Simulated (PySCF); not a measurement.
Ag: atomic calculation

Ag, configuration 1s2 2s2 2p6 3s2 3p6 3d10 4s2 4p6 4d10 5s1, multiplicity 2. Computed at this level: unrestricted B3LYP, jorge-DZP-DKH, spin-free X2C-1e, Gaussian nucleus (PySCF).

Input file:
```python
from pyscf import gto, scf, dft, mp, cc
import basis_set_exchange as bse
mol = gto.M(atom="Ag 0 0 0", charge=0, spin=1, symmetry="D2h",
            basis=gto.basis.parse(bse.get_basis("jorge-DZP-DKH", elements=["Ag"], fmt="nwchem", header=False)),
            nucmod="G")
mf = dft.UKS(mol, xc="B3LYP").sfx2c1e()
mf.irrep_nelec = {'Ag': (9, 8), 'B1g': (2, 2), 'B2g': (2, 2), 'B3g': (2, 2), 'B1u': (3, 3), 'B2u': (3, 3), 'B3u': (3, 3)}
mf.kernel()
```

The script is an equivalent of what the driver set up; the driver started from orbitals of its own, so the log can be shorter than this script's would be, and it computed the properties (radii, ⟨L²⟩, response) afterwards. It also set what the script leaves out: hgrid = 0.8. It held the occupations shell by shell, which the script's counts by irreducible representation don't always enforce.

The run was one of a batch that the task file lists, launched with:
```bash
OMP_NUM_THREADS=1 python <driver script> TASK.json OUT
```

Log (extracts):
```
damping factor = 0
level_shift factor = 0
DIIS = <class 'pyscf.scf.diis.CDIIS'>
diis_start_cycle = 1
diis_space = 10
diis_damp = 0
SCF conv_tol = 1e-09
SCF conv_tol_grad = None
number electrons alpha = 24  beta = 23
XC functionals = B3LYP
    P. J. Stephens, F. J. Devlin, C. F. Chabalowski, and M. J. Frisch.,  J. Phys. Chem. 98, 11623 (1994)
cycle= 1 E= -5314.57223380856  delta_E= -0.143  |g|= 0.474  |ddm|= 0.932
cycle= 2 E= -5314.59220679752  delta_E= -0.02  |g|= 0.269  |ddm|= 0.544
cycle= 3 E= -5314.61423510173  delta_E= -0.022  |g|= 0.0286  |ddm|= 0.225
cycle= 4 E= -5314.61450653884  delta_E= -0.000271  |g|= 7.21e-05  |ddm|= 0.0256
cycle= 5 E= -5314.61450654448  delta_E= -5.64e-09  |g|= 6.65e-06  |ddm|= 0.000655
cycle= 6 E= -5314.61450654451  delta_E= -2.73e-11  |g|= 7.92e-07  |ddm|= 3.9e-05
converged SCF energy = -5314.61450654451  <S^2> = 0.75015223  2S+1 = 2.0001522
```

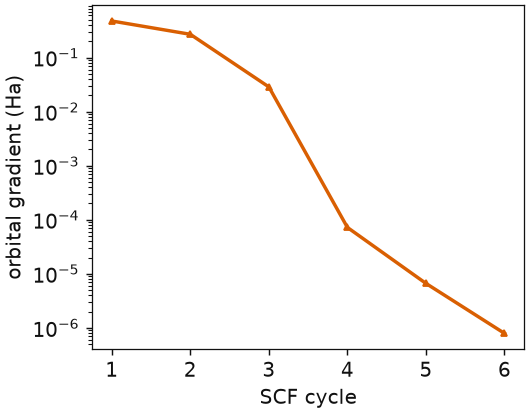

Convergence: orbital gradient against the SCF cycle. The residual falls at every step. It goes from 0.47 to 7.9×10⁻⁷ in 6 steps.

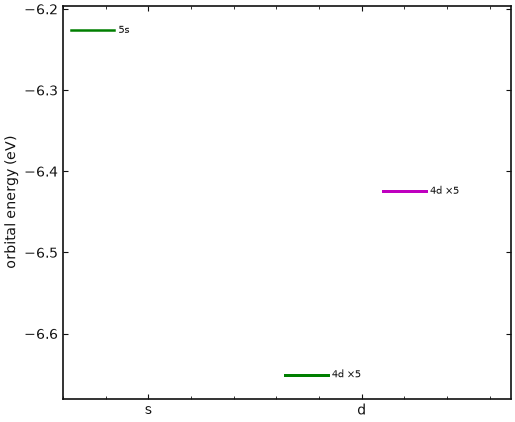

Orbital energies of the mean field, from the top down to −6.65 eV, by angular momentum, α spin at the left of each column and β at the right; ×n counts the orbitals under one label. The highest filled orbital is 5s α at −6.23 eV, the lowest empty one s β at −4.29 eV.

Outcome:

| quantity | value |
| --- | --- |
| outcome | converged |
| total energy | −5314.6145 hartree |
| ⟨S²⟩ | 0.750 |
| SCF iterations | 6 |
| hardware | 1 thread of Arm Neoverse V2, 23 GiB of memory available, shared host |

What is odd here:

This input holds a deliberate oddity: grid misses charge; radial grid too coarse. The program ran to the end. Its numbers are those of this setting; this run alone doesn't show how far the oddity moves them.

Time and hardware: the PySCF run behind this took 0.18 s of wall time on one thread of Arm Neoverse V2. The machine was shared, so the time is rough. Work shared with other runs, such as the integrals, isn't counted.
